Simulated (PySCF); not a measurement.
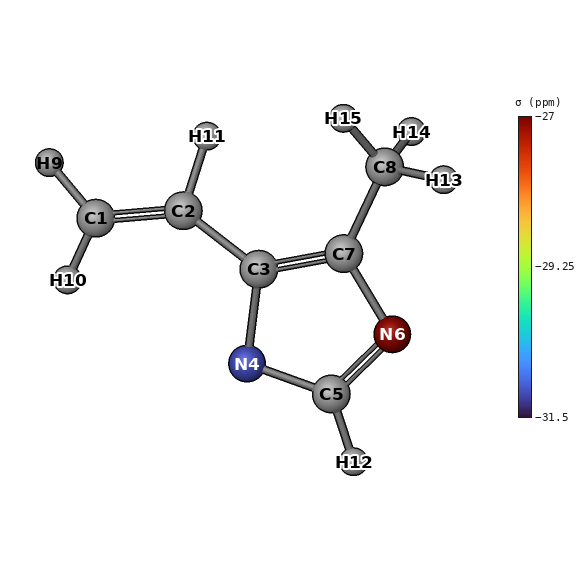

Atoms are coloured by their isotropic NMR shieldings (N only, the others grey). Charge −1, singlet. Geometry: a frame of a GFN2-xTB molecular-dynamics simulation, not a minimum. Properties computed with GIAO PBE0/pcSseg-1 NMR shielding, non-relativistic, gas phase (PySCF 2.14.0).

Give the isotropic NMR shieldings of the N atoms atom by atom.

```
atom  σ (ppm)
  N4    −31.1
  N6    −27.1
```

Time and hardware: the PBE0/pcSseg-1 NMR shielding run behind this (15 atoms in its input) took 14 s (wall time) on one thread (processor not recorded).
